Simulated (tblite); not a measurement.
Geometry relaxation, with input and output: GeNH5

System: GeNH5.
Method: GFN2-xTB geometry optimisation, gas phase (tblite 0.8.0).

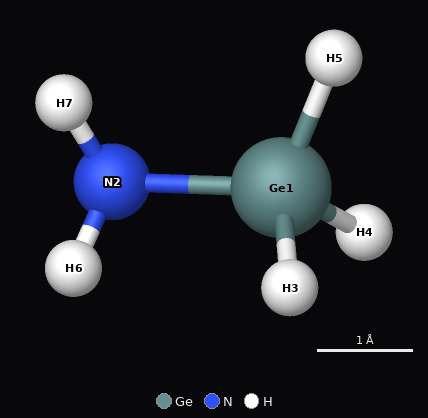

The input geometry (ball-and-stick view, seen at a tilt; atoms are numbered from 1 in the order of the input). Sticks mark near contacts. Bond lengths as drawn: Ge–H 1.55 to 1.57 Å, Ge–N 1.86 Å and H–N 1.05 Å.

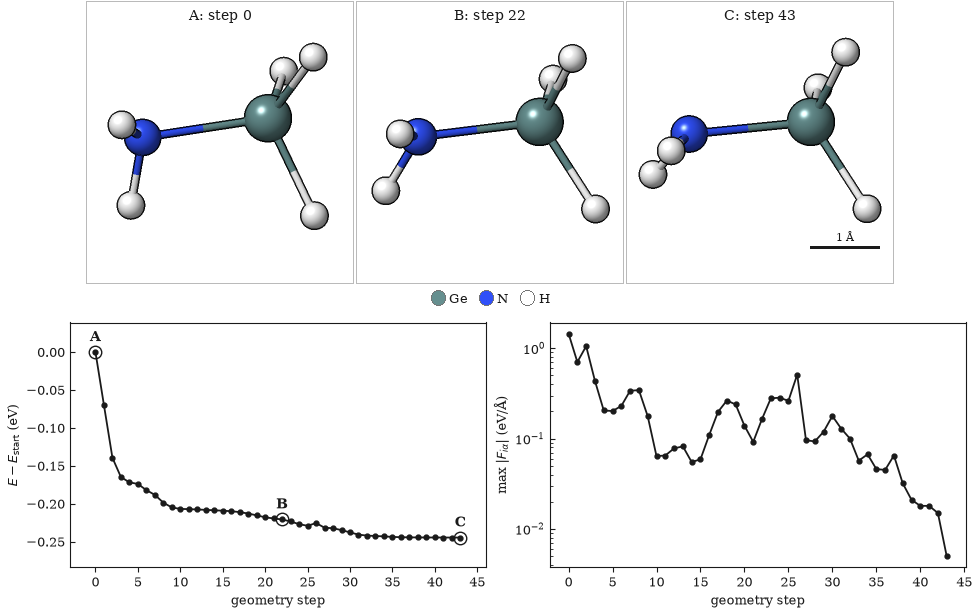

Frames of the relaxation (ball-and-stick view, seen at a tilt) above the curves, on which the letters mark them (steps are counted from 0).

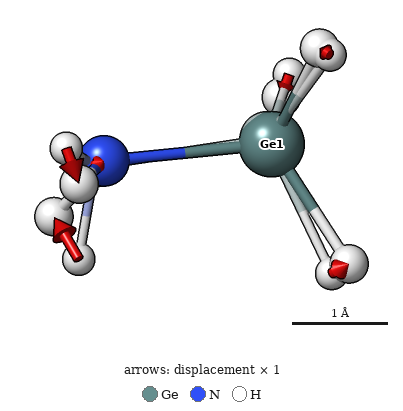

Start (faint) and end (solid) with the displacements as red arrows, at true length (ball-and-stick view, seen at a tilt). The two geometries are laid on each other by the best rigid fit. The atom that moves furthest after the best rigid fit is H6 (0.57 Å). By element the largest moves are H 0.57 Å, N 0.15 Å, Ge 0.07 Å. Among the contacts that change: Ge1–H4 1.549 → 1.491 Å, Ge1–H3 1.566 → 1.507 Å, Ge1–N2 1.857 → 1.806 Å, N2–H6 1.045 → 1.010 Å. Among the angles that change: Ge1–N2–H6 105.1° → 116.7°, N2–Ge1–H3 106.7° → 115.5°, N2–Ge1–H5 113.7° → 106.0°. Over 43 geometry steps the energy falls by 0.244 eV. The largest force component goes from 1.5 to 0.005 eV/Å. (Atoms are counted from 1 in the order of the input.)

These pictures come from the run below.

## Input file
```
{"job": {"kind": "relax", "xc": "GFN2-xTB", "basis": "xTB"}, "charge": 0, "multiplicity": 1}
Ge    -0.679039     0.025999    -0.004987
N      1.126410    -0.406518     0.031383
H     -0.810361     1.334936    -0.854615
H     -1.469607    -1.113322    -0.696237
H     -1.296042     0.251362     1.400659
H      1.537747     0.070768    -0.802306
H      1.589577    -0.133113     0.932953
```

The first line tells a small driver script what to run in tblite; the rest is the geometry in Å.

Command:
```bash
OMP_NUM_THREADS=1 python <driver script> task.json out
```

## Output
```
step      E/eV     max force
  0    -200.70816    1.506
  1    -200.77800    0.782
  2    -200.84741    1.102
  3    -200.87284    0.472
  4    -200.87977    0.216
  5    -200.88193    0.219
  6    -200.89005    0.248
  7    -200.89632    0.355
  8    -200.90658    0.360
  9    -200.91291    0.187
 10    -200.91482    0.077
 11    -200.91512    0.073
 12    -200.91558    0.078
 13    -200.91610    0.082
 14    -200.91666    0.069
 15    -200.91718    0.080
 16    -200.91787    0.111
 17    -200.91904    0.200
 18    -200.92093    0.267
 19    -200.92331    0.246
 20    -200.92589    0.139
 21    -200.92741    0.113
 22    -200.92874    0.183
 23    -200.93138    0.290
 24    -200.93494    0.287
 25    -200.93707    0.307
 26    -200.93347    0.692
 27    -200.93962    0.106
 28    -200.94029    0.099
 29    -200.94279    0.164
 30    -200.94578    0.213
 31    -200.94872    0.138
 32    -200.95002    0.109
 33    -200.95053    0.076
 34    -200.95107    0.072
 35    -200.95172    0.057
 36    -200.95214    0.058
 37    -200.95235    0.070
 38    -200.95243    0.034
 39    -200.95249    0.023
 40    -200.95252    0.023
 41    -200.95256    0.022
 42    -200.95258    0.017
 43    -200.95260    0.008
```

## Trajectory as extended XYZ (Å, eV, eV/Å), 14 of the 44 frames kept, from step=0 to step=43
```
7
Properties=species:S:1:pos:R:3:forces:R:3 step=0 energy=-200.70816
Ge   -0.6790    0.0260   -0.0050   -0.2380   0.1320  -0.1120
N     1.1264   -0.4065    0.0314   -0.0490   0.7540   0.2330
H    -0.8104    1.3349   -0.8546   -0.1280  -0.5620   0.3920
H    -1.4696   -1.1133   -0.6962    0.3880   0.4720   0.2460
H    -1.2960    0.2514    1.4007    0.3610  -0.0920  -0.5610
H     1.5377    0.0708   -0.8023    0.0150  -0.5210   1.2550
H     1.5896   -0.1331    0.9330   -0.3500  -0.1830  -1.4540
7
Properties=species:S:1:pos:R:3:forces:R:3 step=3 energy=-200.87284
Ge   -0.6908    0.0362   -0.0116   -0.0930   0.0960   0.0040
N     1.0814   -0.3774    0.0368   -0.4360  -0.1690  -0.0640
H    -0.8227    1.2953   -0.8269   -0.1940  -0.0370   0.0420
H    -1.4407   -1.0801   -0.6795    0.1200   0.0680   0.0050
H    -1.2685    0.2447    1.3601    0.1480  -0.0200  -0.0950
H     1.5555    0.0470   -0.7403    0.2950   0.0080  -0.2380
H     1.5844   -0.1357    0.8682    0.1610   0.0550   0.3460
7
Properties=species:S:1:pos:R:3:forces:R:3 step=7 energy=-200.89632
Ge   -0.7058    0.0577   -0.0185    0.3390  -0.0720  -0.0790
N     1.0680   -0.3691    0.0369    0.0850   0.1860   0.0510
H    -0.8821    1.3002   -0.8234   -0.1470   0.1350  -0.0520
H    -1.4147   -1.0695   -0.6838   -0.0240  -0.0530  -0.0580
H    -1.2354    0.2421    1.3533   -0.0080   0.0180   0.1560
H     1.5933    0.0124   -0.7470   -0.0710  -0.1700   0.2270
H     1.5754   -0.1438    0.8893   -0.1740  -0.0430  -0.2450
7
Properties=species:S:1:pos:R:3:forces:R:3 step=10 energy=-200.91482
Ge   -0.6946    0.0805   -0.0345    0.0090  -0.0160  -0.0110
N     1.0611   -0.3430    0.0384   -0.0330  -0.0100   0.0170
H    -0.9787    1.3242   -0.8253    0.0120   0.0370   0.0160
H    -1.3840   -1.0636   -0.6979   -0.0450  -0.0340  -0.0350
H    -1.1912    0.2403    1.3617    0.0060  -0.0100   0.0180
H     1.6377   -0.0518   -0.7373    0.0240  -0.0310   0.0290
H     1.5484   -0.1566    0.9017    0.0270   0.0640  -0.0330
7
Properties=species:S:1:pos:R:3:forces:R:3 step=13 energy=-200.91610
Ge   -0.6947    0.0780   -0.0365   -0.0820   0.0000  -0.0040
N     1.0583   -0.3439    0.0403    0.0490  -0.0190   0.0010
H    -0.9773    1.3295   -0.8224    0.0150  -0.0080   0.0310
H    -1.3899   -1.0675   -0.7028    0.0010   0.0290  -0.0030
H    -1.1899    0.2386    1.3638    0.0160  -0.0210  -0.0280
H     1.6407   -0.0578   -0.7323    0.0010  -0.0360  -0.0420
H     1.5516   -0.1467    0.8968    0.0010   0.0550   0.0460
7
Properties=species:S:1:pos:R:3:forces:R:3 step=17 energy=-200.91904
Ge   -0.7045    0.0753   -0.0452    0.1980  -0.0060   0.0220
N     1.0603   -0.3451    0.0481   -0.0440   0.0310   0.0120
H    -0.9880    1.3438   -0.8048    0.0100  -0.0300   0.0110
H    -1.3987   -1.0657   -0.7198    0.0230   0.0440  -0.0010
H    -1.1743    0.2254    1.3621   -0.0330  -0.0320   0.0030
H     1.6537   -0.0994   -0.7324   -0.0810  -0.0460  -0.0070
H     1.5501   -0.1042    0.8988   -0.0740   0.0390  -0.0390
7
Properties=species:S:1:pos:R:3:forces:R:3 step=20 energy=-200.92589
Ge   -0.6956    0.0654   -0.0546    0.0920   0.0400   0.0530
N     1.0637   -0.3462    0.0660   -0.0700  -0.0180   0.0500
H    -0.9876    1.3564   -0.7627    0.0010   0.0340  -0.0640
H    -1.4118   -1.0451   -0.7489    0.0690  -0.0050  -0.0320
H    -1.1563    0.1890    1.3518   -0.0770  -0.0380   0.1010
H     1.6522   -0.1853   -0.7389   -0.0160  -0.0220   0.0310
H     1.5341   -0.0042    0.8942    0.0020   0.0090  -0.1390
7
Properties=species:S:1:pos:R:3:forces:R:3 step=23 energy=-200.93138
Ge   -0.6856    0.0613   -0.0513   -0.2790   0.0640   0.0430
N     1.0587   -0.3551    0.0835    0.1750  -0.0300  -0.0210
H    -0.9723    1.3687   -0.7406    0.0010   0.0050  -0.0310
H    -1.4135   -1.0310   -0.7742    0.1380   0.0470   0.0100
H    -1.1613    0.1555    1.3587   -0.0450  -0.0260   0.0100
H     1.6423   -0.2466   -0.7351   -0.0410  -0.0540   0.0130
H     1.5305    0.0773    0.8657    0.0520  -0.0060  -0.0240
7
Properties=species:S:1:pos:R:3:forces:R:3 step=26 energy=-200.93347
Ge   -0.6971    0.0809   -0.0306    0.0690  -0.0650  -0.0150
N     1.0553   -0.3660    0.1048   -0.2910  -0.1580  -0.4030
H    -0.9736    1.3830   -0.7376   -0.0040   0.0240   0.0820
H    -1.3660   -1.0044   -0.7989   -0.0120  -0.0640  -0.0290
H    -1.1825    0.1134    1.3818   -0.0230   0.0500  -0.0840
H     1.6295   -0.3221   -0.7268   -0.1070  -0.0720  -0.0620
H     1.5332    0.1452    0.8141    0.3690   0.2860   0.5110
7
Properties=species:S:1:pos:R:3:forces:R:3 step=30 energy=-200.94578
Ge   -0.6983    0.0775   -0.0338    0.0640   0.0450  -0.0270
N     1.0525   -0.3445    0.1142    0.0930   0.0290  -0.0570
H    -0.9850    1.3965   -0.7083   -0.0070  -0.0100   0.0420
H    -1.3512   -1.0041   -0.8200    0.0020  -0.0530  -0.0280
H    -1.1875    0.1029    1.3708   -0.0690   0.0220   0.0180
H     1.6121   -0.3834   -0.7317   -0.1140   0.0260   0.1780
H     1.5560    0.1851    0.8157    0.0320  -0.0590  -0.1260
7
Properties=species:S:1:pos:R:3:forces:R:3 step=33 energy=-200.95053
Ge   -0.7002    0.0847   -0.0212    0.0130  -0.0120  -0.0130
N     1.0481   -0.3321    0.1268    0.0530  -0.0240   0.0500
H    -0.9777    1.4035   -0.6962   -0.0340   0.0120   0.0390
H    -1.3132   -1.0055   -0.8344   -0.0080   0.0040   0.0120
H    -1.2275    0.0949    1.3743   -0.0180   0.0230  -0.0440
H     1.5749   -0.4186   -0.7308    0.0110   0.0070   0.0130
H     1.5945    0.2032    0.7884   -0.0170  -0.0100  -0.0570
7
Properties=species:S:1:pos:R:3:forces:R:3 step=36 energy=-200.95214
Ge   -0.6967    0.0836   -0.0192   -0.0100  -0.0240   0.0190
N     1.0519   -0.3372    0.1460    0.0370   0.0030  -0.0450
H    -0.9758    1.4140   -0.6689   -0.0180   0.0120   0.0110
H    -1.3012   -0.9974   -0.8508    0.0030   0.0100   0.0150
H    -1.2459    0.0787    1.3677   -0.0120   0.0140  -0.0270
H     1.5601   -0.4644   -0.7192    0.0100  -0.0070   0.0290
H     1.6064    0.2529    0.7513   -0.0100  -0.0090  -0.0030
7
Properties=species:S:1:pos:R:3:forces:R:3 step=40 energy=-200.95252
Ge   -0.6961    0.0842   -0.0218    0.0010   0.0040   0.0000
N     1.0527   -0.3350    0.1418    0.0030   0.0080   0.0110
H    -0.9883    1.4161   -0.6659    0.0030  -0.0060   0.0050
H    -1.3004   -0.9979   -0.8500   -0.0040   0.0000   0.0030
H    -1.2425    0.0826    1.3644   -0.0160   0.0020   0.0040
H     1.5683   -0.4687   -0.7163    0.0180  -0.0020  -0.0150
H     1.6051    0.2489    0.7547   -0.0050  -0.0050  -0.0080
7
Properties=species:S:1:pos:R:3:forces:R:3 step=43 energy=-200.95260
Ge   -0.6955    0.0838   -0.0206   -0.0020  -0.0050   0.0050
N     1.0539   -0.3354    0.1412   -0.0010   0.0040   0.0050
H    -0.9864    1.4153   -0.6642    0.0010   0.0050  -0.0020
H    -1.3006   -0.9977   -0.8490   -0.0020   0.0000   0.0020
H    -1.2482    0.0834    1.3641    0.0010  -0.0020  -0.0040
H     1.5694   -0.4687   -0.7176    0.0040  -0.0010  -0.0040
H     1.6062    0.2494    0.7529    0.0000  -0.0010  -0.0010
```

## Results in brief

```json
{"quantity": "outcome", "value": "converged"}
{"quantity": "total energy", "value": "−200.9526 eV"}
{"quantity": "hardware", "value": "1 CPU thread, shared host"}
{"quantity": "peak memory", "value": "0.18 GiB"}
```

The GFN2-xTB geometry optimisation behind this (7 atoms in its input) took 0.48 s of wall time on one thread of Arm Neoverse N1. The machine was shared, so the time is rough.
